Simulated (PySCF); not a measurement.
# C2H13Si4 (doublet): what the fields show

The calculation's input:

```
{"job": {"kind": "epr", "basis": "pcH-1"}, "charge": 0, "multiplicity": 2}
C     -0.726250     1.404284    -1.029682
Si    -1.201267     0.388603     0.513779
Si    -3.268425    -0.619846     0.162487
Si     0.552662    -1.112907     1.031374
C      1.916035    -0.961380    -0.182906
Si     3.309064     0.269666    -0.158974
H     -1.491566     2.134746    -1.278817
H     -0.590601     0.763328    -1.896936
H      0.204517     1.943250    -0.877452
H     -1.298679     1.389221     1.601583
H     -3.895171    -1.030357     1.421243
H     -3.144093    -1.827682    -0.659804
H     -4.240206     0.238887    -0.521880
H     -0.029617    -2.466235     1.029116
H      1.013399    -0.829738     2.395838
H      1.800956    -1.527148    -1.099717
H      4.237554    -0.003768    -1.261139
H      2.814351     1.650177    -0.314230
H      4.027531     0.206151     1.118657
```

Launched as:

```sh
OMP_NUM_THREADS=1 python probes_run.py task.json out
```

Geometry: GFN2-xTB.

Computed with UKS B3LYP, pcH-1 on C H Si, non-relativistic, mean-field spin-orbit, GIAO in PySCF 2.14.0, density-fitted response routines.

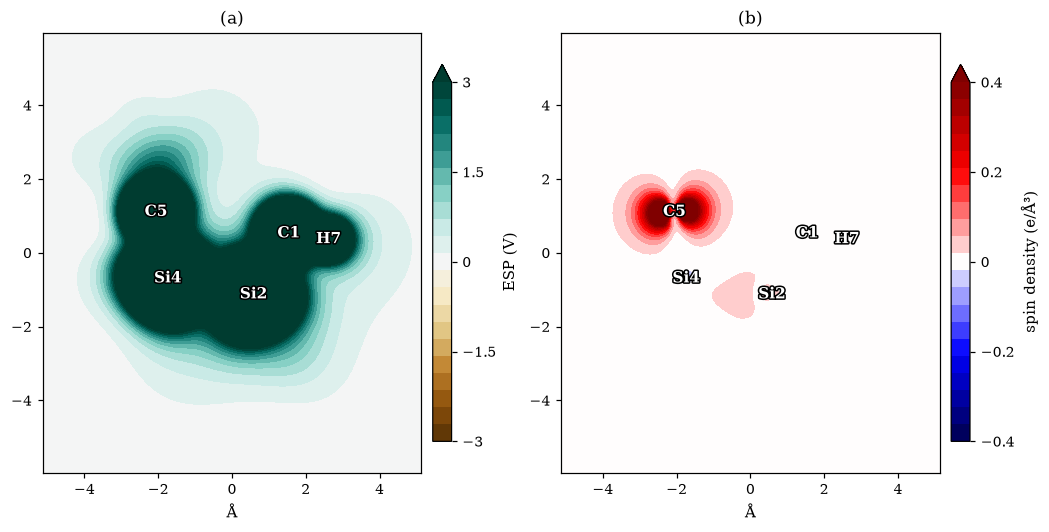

Figure 1. (a) electrostatic potential; (b) spin density on the plane of atoms Si2, C1 and H7.

Question: Describe what can be read from this map.

Answer: The plane passes through C, Si and H nuclei.
The unpaired spin (1 electron) lies mostly on C5 (about 0.7), Si6 (about 0.1) and Si4 (about 0.1), in electrons by Hirshfeld's partition.
The potential has no marked negative region in this plane.

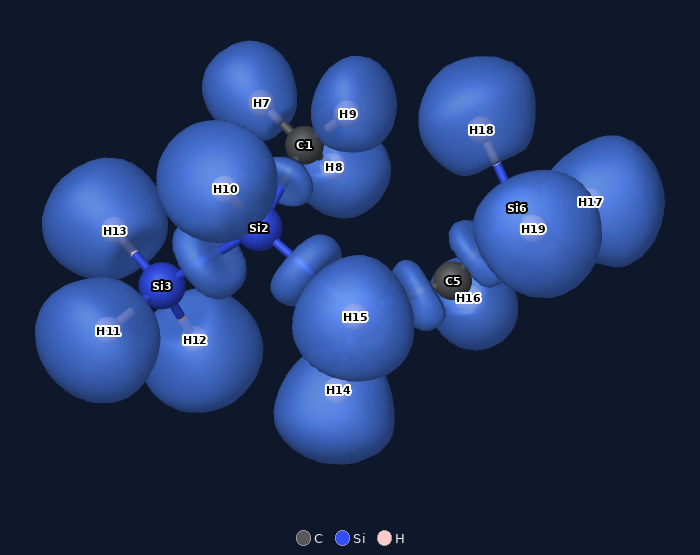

Figure 2. Isosurface of the ELF at 0.85 (blue), seen at a tilt. Core shells and regions of very low density are left out.

Question: What do the ELF domains correspond to?

Answer: The surface consists of three regions between bonded C–Si atoms (shared pairs), two regions between bonded Si–Si atoms (shared pairs) and 13 regions around hydrogen nuclei. Profiles from the grid: C–Si (1.83 Å): the ELF peaks at about 0.95 between the atoms (localised, covalent bonding). Si–Si (2.33 Å): the ELF peaks at about 1 between the atoms (a shared electron pair).

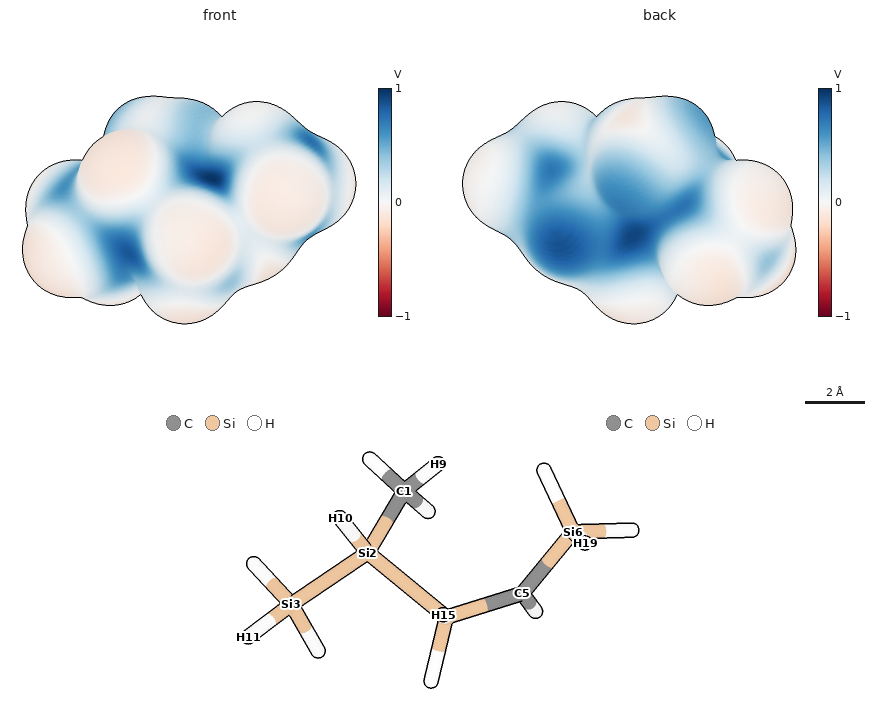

Figure 3. The electrostatic potential painted on the density surface at 0.001 e/bohr³, seen from the front and from behind; red is negative and blue positive. The bare structure is drawn below in the same view.

Question: Describe the electrostatic potential map.

Answer: The most negative region (about −0.1 V) lies over the C and H atoms, the most positive (about +0.9 V) over Si2, Si4, Si6 and H16.

Cost: the PySCF run behind this (19 atoms in its input) took 3.8 min (wall time) on one thread of AMD EPYC, with a peak memory of 1.1 GiB. The host was shared with other jobs, which can slow a run.
